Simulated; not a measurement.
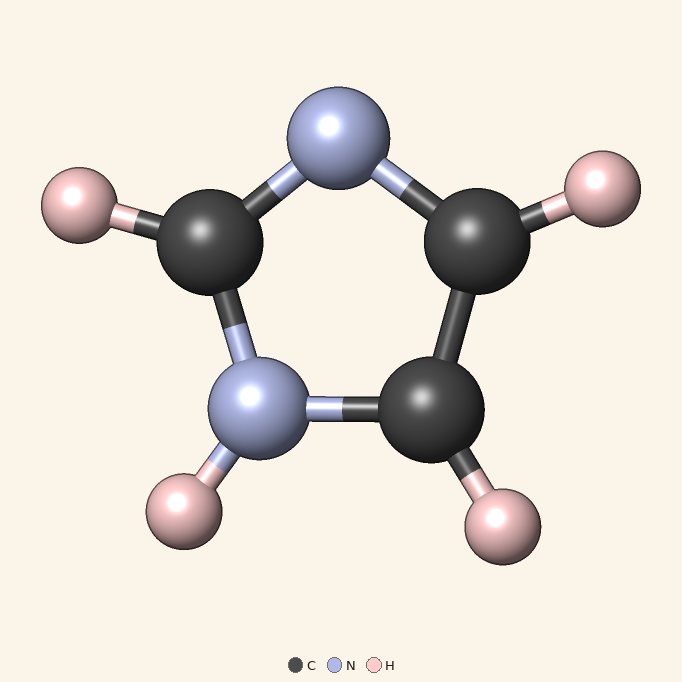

The geometry was computed by an optimisation with PBE0-D4/def2-TZVP. No frequency run is at hand to confirm it as a minimum. Properties computed with RKS PBE0-D4/def2-TZVP.

Computed properties:

The species is C₃H₄N₂.
- dipole moment: 3.77 D
- dispersion correction: −14.4 kJ/mol

Cost: the PBE0-D4/def2-TZVP relaxation behind this (9 atoms in its input) took 21 s (wall time) on one NVIDIA H100 GPU, with 2 threads (processor not recorded). The GPU was shared, and the program was a development build.
